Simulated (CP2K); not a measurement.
**CH4FNSi (SMILES [H]/N=C\[SiH2]F) at PM6**

Aim: the vertical electron affinity of CH4FNSi at PM6, from 2 runs. 

The calculation is run with CP2K 2026.2.

3 further runs of the same task are left out: 3 set aside as unsound or not needed.

### 1 The structure to begin with

CH4FNSi: 8 atoms, total charge 0, spin state singlet. SMILES: `[H]/N=C\[SiH2]F`. Geometry: relaxed at GFN2-xTB. This is one conformer, not always the lowest.

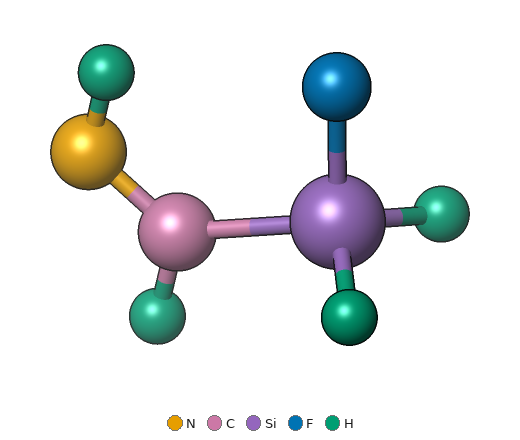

Viewed from a chosen angle; nitrogen amber, carbon pink, silicon purple, fluorine blue, hydrogen teal.

### 2 A single-point energy at PM6

The input, calc.inp:

```
&FORCE_EVAL
 METHOD QS
 &DFT
  &QS
   METHOD PM6
   EPS_DEFAULT 1.0E-10
   &SE
    &COULOMB
     CUTOFF [angstrom] 50
     RC_RANGE [angstrom] 0
    &END
    &EXCHANGE
     CUTOFF [angstrom] 50
     RC_RANGE [angstrom] 0
    &END
   &END
  &END
  &POISSON
   PERIODIC NONE
   POISSON_SOLVER ANALYTIC
  &END
  &SCF
   SCF_GUESS ATOMIC
   EPS_SCF 1.0E-06
   MAX_SCF 100
   ADDED_MOS 8
   &DIAGONALIZATION
    ALGORITHM STANDARD
   &END
   &MIXING
    METHOD DIRECT_P_MIXING
    ALPHA 0.4
   &END
  &END
  ! extra output
  &PRINT
   &MOMENTS
    PERIODIC F
    REFERENCE COM
    MAX_MOMENT 1
   &END
   &MO ON
    ENERGIES T
    OCCUPATION_NUMBERS T
    NDIGITS 6
    &EACH
     QS_SCF 0
    &END
    ADD_LAST NUMERIC
   &END
   &HIRSHFELD OFF
   &END
  &END
 &END
 &SUBSYS
  ! box in angstrom
  &CELL
   ABC 18.7 19.1 18.8
   PERIODIC NONE
  &END
  &COORD
   UNIT bohr
   N     -1.0360612     3.1199945    -1.1714223
   C      0.2042227     1.8137024     0.3819514
   Si     0.4782708    -1.7725820     0.5166511
   F     -1.2513766    -2.7973994    -1.7719017
   H     -1.9961744     2.1065722    -2.5035281
   H      1.2212922     2.9137120     1.7949942
   H      3.0310640    -2.6023229    -0.0538005
   H     -0.6512374    -2.7816958     2.8070559
  &END
  &TOPOLOGY
   &CENTER_COORDINATES
   &END
  &END
 &END
&END

&GLOBAL
 PROJECT_NAME calc
 RUN_TYPE ENERGY
 PRINT_LEVEL MEDIUM
&END
```

The run is started by

```console
$ OMP_NUM_THREADS=1 cp2k.psmp calc.inp > calc.out
```

Standard output:

```text
CP2K| version string:                                       CP2K version 2026.2
 CP2K| Input file name                                                  calc.inp

 GLOBAL| Basis set file name                                           BASIS_SET
 GLOBAL| Potential file name                                           POTENTIAL
 GLOBAL| Coordinate file name                                      __STD_INPUT__
 GLOBAL| Method name                                                        CP2K
 GLOBAL| Project name                                                       calc
 GLOBAL| Run type                                                         ENERGY
 GLOBAL| FFT library                                                       FFTW3
 GLOBAL| Diagonalization library                                       ScaLAPACK
 GLOBAL| Global print level                                               MEDIUM
 GLOBAL| Total number of message passing processes                             1
 GLOBAL| Number of threads for this process                                    1
 GLOBAL| CPU model name                          AMD EPYC 7R43 64-Core Processor

 CELL| Volume [angstrom^3]:                                          6714.796000
 CELL| Vector a [angstrom]:      18.700     0.000     0.000   |a| =    18.700000
 CELL| Vector b [angstrom]:       0.000    19.100     0.000   |b| =    19.100000
 CELL| Vector c [angstrom]:       0.000     0.000    18.800   |c| =    18.800000
 CELL| Angle (b,c), alpha [degree]:                                    90.000000
 CELL| Angle (a,c), beta  [degree]:                                    90.000000
 CELL| Angle (a,b), gamma [degree]:                                    90.000000
 CELL| Numerically orthorhombic:                                             YES
 CELL| Periodicity                                                          NONE

 GENERATE|  Preliminary Number of Bonds generated:                             0
 GENERATE|  Achieved consistency in connectivity generation.

                                   2008 - 2015

 SEMIEMPIRICAL|                             Coulomb Integral cutoff/taper values
 SEMIEMPIRICAL| Cutoff [a.u.]                                             94.486
 SEMIEMPIRICAL| Taper  [a.u.]                                             94.486
 SEMIEMPIRICAL| Range  [a.u.]                                              0.000

 SEMIEMPIRICAL|                            Exchange Integral cutoff/taper values
 SEMIEMPIRICAL| Cutoff [a.u.]                                             94.486
 SEMIEMPIRICAL| Taper  [a.u.]                                             94.486
 SEMIEMPIRICAL| Range  [a.u.]                                              0.000

 ATOMIC KIND INFORMATION

  1. Atomic kind: N                                     Number of atoms:       1

     Orbital Basis Set                                           Nitrogen_STO-6G

       Number of orbital shell sets:                                           2
       Number of orbital shells:                                               2
       Number of primitive Cartesian functions:                               12
       Number of Cartesian basis functions:                                    4
       Number of spherical basis functions:                                    4
       Norm type:                                                              2

     AE Potential information for                                       Nitrogen
       Gaussian exponent of the core charge distribution:               3.555556
       Electronic configuration (s p d ...):                       2   3   0   0

  2. Atomic kind: C                                     Number of atoms:       1

     Orbital Basis Set                                             Carbon_STO-6G

       Number of orbital shell sets:                                           2
       Number of orbital shells:                                               2
       Number of primitive Cartesian functions:                               12
       Number of Cartesian basis functions:                                    4
       Number of spherical basis functions:                                    4
       Norm type:                                                              2

     AE Potential information for                                         Carbon
       Gaussian exponent of the core charge distribution:               3.373250
       Electronic configuration (s p d ...):                       2   2   0   0

  3. Atomic kind: Si                                    Number of atoms:       1

     Orbital Basis Set                                            Silicon_STO-6G

       Number of orbital shell sets:                                           3
       Number of orbital shells:                                               3
       Number of primitive Cartesian functions:                               18
       Number of Cartesian basis functions:                                   10
       Number of spherical basis functions:                                    9
       Norm type:                                                              2

     AE Potential information for                                        Silicon
       Gaussian exponent of the core charge distribution:               1.623245
       Electronic configuration (s p d ...):                       2   2   0   0

  4. Atomic kind: F                                     Number of atoms:       1

     Orbital Basis Set                                           Fluorine_STO-6G

       Number of orbital shell sets:                                           2
       Number of orbital shells:                                               2
       Number of primitive Cartesian functions:                               12
       Number of Cartesian basis functions:                                    4
       Number of spherical basis functions:                                    4
       Norm type:                                                              2

     AE Potential information for                                       Fluorine
       Gaussian exponent of the core charge distribution:               3.858025
       Electronic configuration (s p d ...):                       2   5   0   0

  5. Atomic kind: H                                     Number of atoms:       4

     Orbital Basis Set                                           Hydrogen_STO-6G

       Number of orbital shell sets:                                           1
       Number of orbital shells:                                               1
       Number of primitive Cartesian functions:                                6
       Number of Cartesian basis functions:                                    1
       Number of spherical basis functions:                                    1
       Norm type:                                                              2

     AE Potential information for                                       Hydrogen
       Gaussian exponent of the core charge distribution:              12.500000
       Electronic configuration (s p d ...):                       1   0   0   0

 MOLECULE KIND INFORMATION

 All atoms are their own molecule, skipping detailed information

 TOTAL NUMBERS AND MAXIMUM NUMBERS

  Total number of            - Atomic kinds:                                   5
                             - Atoms:                                          8
                             - Shell sets:                                    13
                             - Shells:                                        13
                             - Primitive Cartesian functions:                 78
                             - Cartesian basis functions:                     26
                             - Spherical basis functions:                     25

  Maximum angular momentum of the orbital basis functions:                     2

 MODULE QUICKSTEP: ATOMIC COORDINATES IN ANGSTROM

   Atom Kind Element         X             Y             Z       Z(eff)     Mass
      1    1 N     7      8.527920     11.115675      8.699800   5.0000  14.0067
      2    2 C     6      9.184250     10.424415      9.521810   4.0000  12.0107
      3    3 Si   14      9.329270      8.526635      9.593090   4.0000  28.0855
      4    4 F     9      8.413980      7.984325      8.382040   7.0000  18.9984
      5    5 H     1      8.019850     10.579395      7.994880   1.0000   1.0079
      6    5 H     1      9.722460     11.006515     10.269560   1.0000   1.0079
      7    5 H     1     10.680150      8.087555      9.291220   1.0000   1.0079
      8    5 H     1      8.731560      7.992635     10.805120   1.0000   1.0079

 SCF PARAMETERS         Density guess:                                    ATOMIC
                        --------------------------------------------------------
                        max_scf:                                             100
                        max_scf_history:                                       0
                        max_diis:                                              4
                        --------------------------------------------------------
                        eps_scf:                                        1.00E-06
                        eps_scf_history:                                0.00E+00
                        eps_diis:                                       1.00E-01
                        eps_eigval:                                     1.00E-05
                        --------------------------------------------------------
                        level_shift [a.u.]:                             0.000000
                        added MOs                                         8    0
                        --------------------------------------------------------
                        Mixing method:                           DIRECT_P_MIXING
                        --------------------------------------------------------
                        No outer SCF

 PW_GRID| Information for grid number                                          1
 PW_GRID| Cutoff [a.u.]                                                      1.0
 PW_GRID| spherical cutoff:                                                   NO
 PW_GRID|   Bounds   1             -7       7                Points:          15
 PW_GRID|   Bounds   2             -9       8                Points:          18
 PW_GRID|   Bounds   3             -7       7                Points:          15
 PW_GRID| Volume element (a.u.^3)   11.19         Volume (a.u.^3)     45313.6901
 PW_GRID| Grid span                                                    FULLSPACE

 POISSON| Solver                                                        ANALYTIC
 POISSON| Periodicity                                                       NONE

 Extrapolation method: initial_guess

 Number of electrons:                                                         24
 Number of occupied orbitals:                                                 12
 Number of molecular orbitals:                                                20

 Number of orbital functions:                                                 25
 Number of independent orbital functions:                                     25

 SCF WAVEFUNCTION OPTIMIZATION

  Step     Update method      Time    Convergence         Total energy    Change
  ------------------------------------------------------------------------------
     1 P_Mix/Diag. 0.40E+00    0.0     0.66752696       -27.8594521785 -2.79E+01
     2 P_Mix/Diag. 0.40E+00    0.0     0.41013031       -29.6145790025 -1.76E+00
     3 P_Mix/Diag. 0.40E+00    0.0     0.24898655       -30.8750388669 -1.26E+00
     4 P_Mix/Diag. 0.40E+00    0.0     0.15063317       -31.7139968079 -8.39E-01
     5 P_Mix/Diag. 0.40E+00    0.0     0.09096942       -32.2509239708 -5.37E-01
     6 DIIS/Diag.  0.89E-02    0.0     0.09983287       -32.5871097599 -3.36E-01
     7 DIIS/Diag.  0.30E-02    0.0     0.00164424       -33.1220907956 -5.35E-01
     8 DIIS/Diag.  0.26E-02    0.0     0.03260468       -33.1220985625 -7.77E-06
     9 DIIS/Diag.  0.35E-02    0.0     0.02232426       -33.1216151644  4.83E-04
    10 DIIS/Diag.  0.78E-03    0.0     0.00256000       -33.1221908039 -5.76E-04
    11 DIIS/Diag.  0.15E-03    0.0     0.00051593       -33.1222019753 -1.12E-05
    12 DIIS/Diag.  0.36E-04    0.0     0.00015820       -33.1222023146 -3.39E-07
    13 DIIS/Diag.  0.72E-05    0.0     0.00002652       -33.1222023437 -2.90E-08
    14 DIIS/Diag.  0.12E-05    0.0     0.00000560       -33.1222023449 -1.17E-09
    15 DIIS/Diag.  0.34E-06    0.0     0.00000168       -33.1222023449 -5.23E-11
    16 DIIS/Diag.  0.11E-06    0.0     0.00000036       -33.1222023449 -5.12E-12

  *** SCF run converged in    16 steps ***

  Core-core repulsion energy [eV]:                           1286.67113194538888
  Core Hamiltonian energy [eV]:                             -1480.40044840661062
  Two-electron integral energy [eV]:                        -1415.14329144154544
  Electronic energy [eV]:                                   -2187.97209412738357

  Total energy [eV]:                                         -901.30096218199458

  Atomic reference energy [eV]:                               898.59415084773264
  Heat of formation [kcal/mol]:                               -62.42055719124193

 MO| EIGENVALUES AND OCCUPATION NUMBERS
 MO|
 MO|  Index      Eigenvalue [a.u.]        Eigenvalue [eV]             Occupation
 MO|      1              -1.485332             -40.417939               2.000000
 MO|      2              -1.152130             -31.351051               2.000000
 MO|      3              -0.798482             -21.727811               2.000000
 MO|      4              -0.687872             -18.717951               2.000000
 MO|      5              -0.588600             -16.016611               2.000000
 MO|      6              -0.583856             -15.887522               2.000000
 MO|      7              -0.570544             -15.525297               2.000000
 MO|      8              -0.533675             -14.522046               2.000000
 MO|      9              -0.506953             -13.794906               2.000000
 MO|     10              -0.471528             -12.830926               2.000000
 MO|     11              -0.429634             -11.690930               2.000000
 MO|     12              -0.340805              -9.273763               2.000000
 MO|     13              -0.011679              -0.317803               0.000000
 MO|     14              -0.002895              -0.078776               0.000000
 MO|     15               0.004007               0.109044               0.000000
 MO|     16               0.043030               1.170901               0.000000
 MO|     17               0.043178               1.174931               0.000000
 MO|     18               0.061216               1.665784               0.000000
 MO|     19               0.063269               1.721629               0.000000
 MO|     20               0.129280               3.517900               0.000000
 MO| Sum:                                                              24.000000
 MO| E(Fermi):           -0.340805 a.u.         -9.273763 eV
 MO| Band gap:            0.329125 a.u.          8.955960 eV

 POPULATION ANALYSIS

  # Atom   Element   Kind        Atomic population                    Net charge
       1      N         1                 5.298929                     -0.298929
       2      C         2                 4.270584                     -0.270584
       3      Si        3                 3.432962                      0.567038
       4      F         4                 7.357388                     -0.357388
       5      H         5                 0.800558                      0.199442
       6      H         5                 0.831595                      0.168405
       7      H         5                 1.004027                     -0.004027
       8      H         5                 1.003956                     -0.003956
 # Total charge                          24.000000                      0.000000

 SE_DIPOLE| Dipole type                                             non-periodic
 SE_DIPOLE| Moment [a.u.]          -0.50477910       0.65751819      -0.61158542
 SE_DIPOLE| Moment [Debye]         -1.28302036       1.67124437      -1.55449494
 SE_DIPOLE| Derivative [a.u.]       0.00000000       0.00000000       0.00000000

 ENERGY| Total FORCE_EVAL ( QS ) energy [hartree]            -33.122202344914392

 MEMORY| Estimated peak process memory [MiB]                                 188

 -------------------------------------------------------------------------------
 ----                             MULTIGRID INFO                            ----
 -------------------------------------------------------------------------------
 total grid count     :          3660              cutoff [a.u.]            1.00

 -------------------------------------------------------------------------------
 -                                                                             -
 -                                T I M I N G                                  -
 -                                                                             -
 -------------------------------------------------------------------------------
 SUBROUTINE                       CALLS  ASD         SELF TIME        TOTAL TIME
                                MAXIMUM       AVERAGE  MAXIMUM  AVERAGE  MAXIMUM
 CP2K                                 1  1.0    0.011    0.011    0.104    0.104
 qs_energies                          1  2.0    0.000    0.000    0.074    0.074
 scf_env_do_scf                       1  3.0    0.000    0.000    0.068    0.068
 scf_env_do_scf_inner_loop           16  4.0    0.002    0.002    0.068    0.068
 qs_scf_new_mos                      16  5.0    0.000    0.000    0.049    0.049
 calculate_dm_sparse                 16  6.0    0.000    0.000    0.026    0.026
 cp_dbcsr_plus_fm_fm_t               16  7.0    0.000    0.000    0.026    0.026
 dbcsr_multiply_generic              16  8.0    0.001    0.001    0.019    0.019
 qs_init_subsys                       1  2.0    0.001    0.001    0.016    0.016
 qs_ks_update_qs_env                 16  5.0    0.000    0.000    0.013    0.013
 rebuild_ks_matrix                   16  6.0    0.000    0.000    0.013    0.013
 build_se_fock_matrix                16  7.0    0.000    0.000    0.013    0.013
 make_m2s                            32  9.0    0.001    0.001    0.011    0.011
 eigensolver_simple                  16  6.0    0.002    0.002    0.010    0.010
 build_fock_matrix_coulomb           16  8.0    0.003    0.003    0.008    0.008
 -------------------------------------------------------------------------------

 -------------------------------------------------------------------------------
```

Run time: 1.8 s. Hardware: 1 thread of AMD EPYC 7R43 (Zen 3), shared host; peak memory 0.18 GiB.

[end of part 1 of 2]
